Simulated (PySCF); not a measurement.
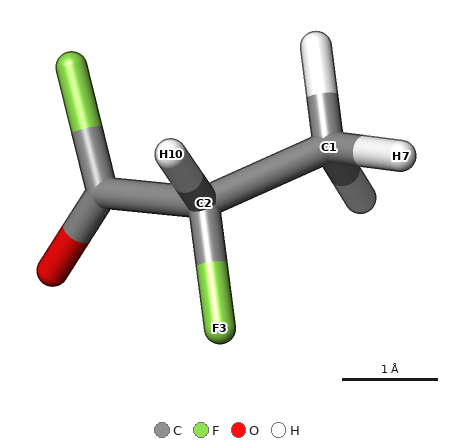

*The structure (stick view, seen at a tilt; atoms are numbered from 1 in the order of the input).*

**Run report: C3H4F2O, NMR shielding calculation**

The run: NMR shielding calculation of C3H4F2O. Method and program: GIAO PBE0/pcSseg-1 NMR shielding, non-relativistic, gas phase (PySCF 2.14.0).

The geometry comes from this level: GFN2-xTB. Figures and captions count atoms from 1; the log counts them from 0 in places.

Input:
```
{"job": {"kind": "nmr", "xc": "PBE0", "basis": "pcSseg-1"}, "charge": 0, "multiplicity": 1}
C     -1.098926    -0.033980     0.363948
C      0.093008    -0.210846    -0.573893
F      0.209147    -1.527261    -0.941800
C      1.370321     0.220206     0.105544
O      2.289431    -0.401276     0.486556
F      1.340538     1.577024     0.274771
H     -2.004496    -0.359803    -0.140782
H     -1.197256     1.010288     0.645732
H     -0.957462    -0.639119     1.256368
H     -0.035421     0.369421    -1.498971
```

The first line tells a small driver script what to run in PySCF; the rest is the geometry in Å.

Run on 1 CPU thread, shared host.

Run as:
```bash
OMP_NUM_THREADS=1 python <driver script> task.json out
```

The program's output:
```
coarse grid: 9000 points
cycle   1  E = -390.9624893719  dE =  8.766e-01  |g| = 9.930e-01  |ddm| = 2.668e+00
cycle   2  E = -390.4501485742  dE =  5.123e-01  |g| = 1.969e+00  |ddm| = 1.634e+00
cycle   3  E = -391.1297098505  dE = -6.796e-01  |g| = 2.547e-01  |ddm| = 1.186e+00
cycle   4  E = -391.1395647707  dE = -9.855e-03  |g| = 9.451e-02  |ddm| = 1.870e-01
cycle   5  E = -391.1408614674  dE = -1.297e-03  |g| = 1.929e-02  |ddm| = 5.057e-02
cycle   6  E = -391.1409383070  dE = -7.684e-05  |g| = 5.273e-03  |ddm| = 1.439e-02
cycle   7  E = -391.1409437047  dE = -5.398e-06  |g| = 1.114e-03  |ddm| = 3.641e-03
final grid: 89528 points
cycle   8  E = -391.2002276598  dE = -1.984e-05  |g| = 1.230e-02  |ddm| = 1.870e-02
cycle   9  E = -391.2001607231  dE =  6.694e-05  |g| = 2.292e-02  |ddm| = 1.894e-02
cycle  10  E = -391.2002549753  dE = -9.425e-05  |g| = 2.327e-03  |ddm| = 1.264e-02
cycle  11  E = -391.2002559880  dE = -1.013e-06  |g| = 3.174e-04  |ddm| = 1.434e-03
cycle  12  E = -391.2002559981  dE = -1.010e-08  |g| = 1.633e-04  |ddm| = 2.595e-04
cycle  13  E = -391.2002560028  dE = -4.648e-09  |g| = 1.732e-05  |ddm| = 9.799e-05
cycle  14  E = -391.2002560028  dE = -6.094e-11  |g| = 5.515e-06  |ddm| = 1.654e-05
```

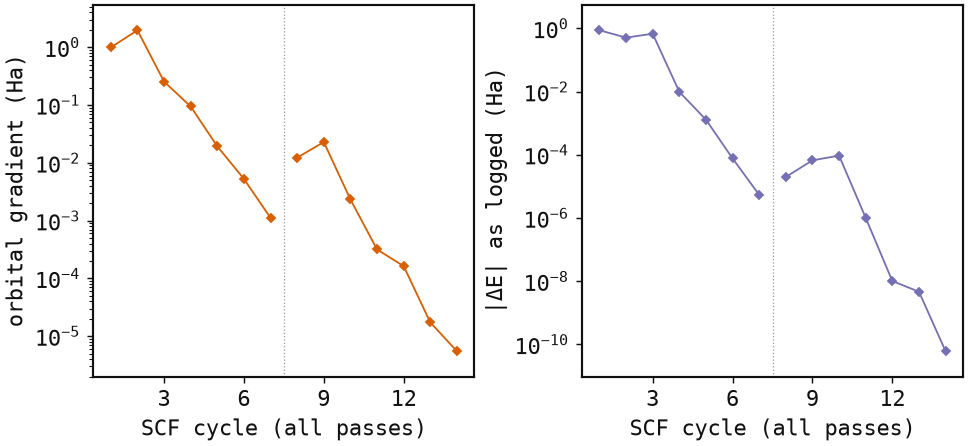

*Convergence of the self-consistent field: orbital gradient and size of the energy change against the SCF cycle. The dotted line marks the change from a coarse to the final integration grid.*

The first 7 cycles use a coarse grid, the final grid takes over at cycle 8, and the field converges after 14 cycles in all.

```
converged SCF energy = -391.2002560028

GIAO shielding tensors (ppm)
atom      isotropic    diamagn.    paramagn.     s11        s22        s33       span
  0 C      165.797     248.718     -82.921    144.670    166.073    186.649     41.979
  1 C       99.456     243.529    -144.072     63.839     84.278    150.251     86.411
  2 F      386.138     471.602     -85.465    352.717    391.414    414.282     61.565
  3 C       17.787     251.968    -234.181   -108.340     45.069    116.633    224.973
  4 O     -115.615     398.346    -513.961   -392.111   -230.064    275.331    667.442
  5 F      138.971     477.445    -338.474    -96.261    218.820    294.355    390.616
  6 H       29.791      28.807       0.984     26.249     27.309     35.816      9.567
  7 H       30.170      29.488       0.683     25.854     28.776     35.881     10.027
  8 H       29.955      29.455       0.499     26.546     28.309     35.009      8.463
  9 H       26.431      28.603      -2.172     22.987     26.519     29.786      6.799
```

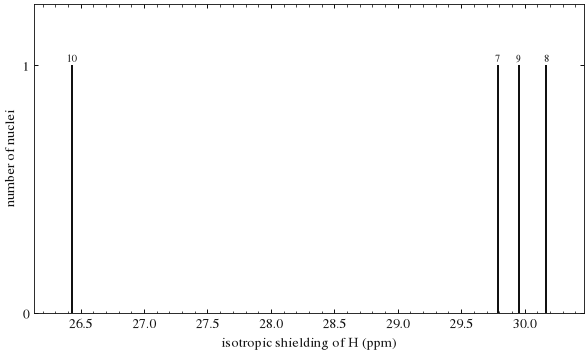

*Isotropic shieldings of the hydrogen nuclei in this fixed geometry, labelled by atom number; shielding grows to the right, so chemical shift grows to the left.*

The least shielded is H10 (26.4 ppm), the most shielded H8 (30.2 ppm).

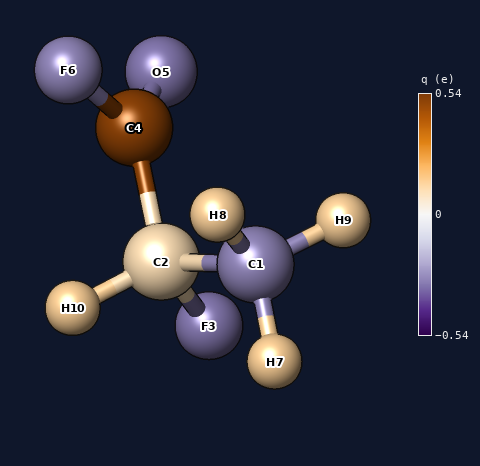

*Mulliken charges, as the colour of each atom (ball-and-stick view, seen at a tilt; atoms are numbered from 1 in the order of the input).*

By element: C −0.28 to +0.51, F −0.31 to −0.28, O −0.31 and H +0.14 to +0.15 e.

Results in brief:

- outcome: converged
- total energy: −391.200256 hartree
- HOMO: −9.27 eV
- LUMO: −0.79 eV
- dipole moment: 3.12 D
- isotropic shielding, C: 17.8 to 165.8 ppm
- isotropic shielding, F: 139.0 to 386.1 ppm
- isotropic shielding, O: −115.6 ppm
- isotropic shielding, H: 26.4 to 30.2 ppm
- wall time: 9 s
- peak memory: 0.54 GiB

Hardware: one thread of Arm Neoverse V1. The machine was shared with other jobs.
